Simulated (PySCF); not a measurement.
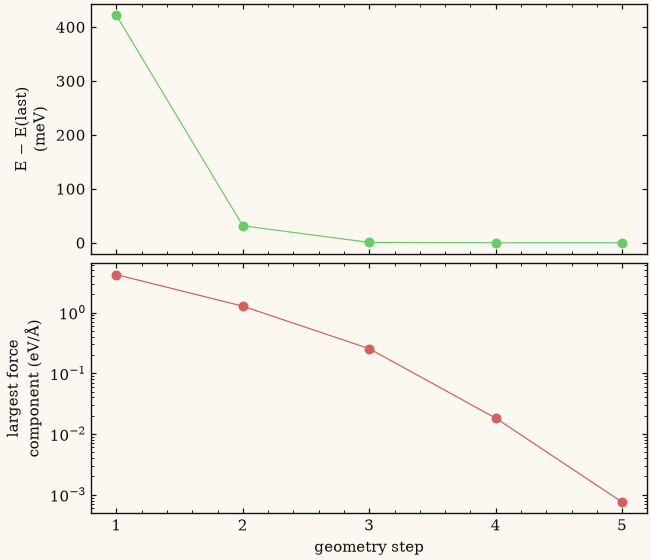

History of a geometry optimisation. The run: NbO2- molecule (charge −1), by RKS-based PBE0, Nb def2-TZVPD with ECP28, O def2-TZVPD; non-relativistic Hamiltonian with scalar-relativistic core potentials; density fitting (PySCF 2.14.0). The start has point group C2v, which is kept. A held symmetry can leave a saddle point.

The optimisation met its thresholds at geometry 5, counting the start as the first. The energy fell by about 420 meV from the first step to the last. The largest force component goes from about 4.2 eV/Å at the start to 8 × 10⁻⁴ eV/Å at the end.

Cost: the PySCF run behind this (3 atoms in its input) took 15 s on 4 threads (processor not recorded).
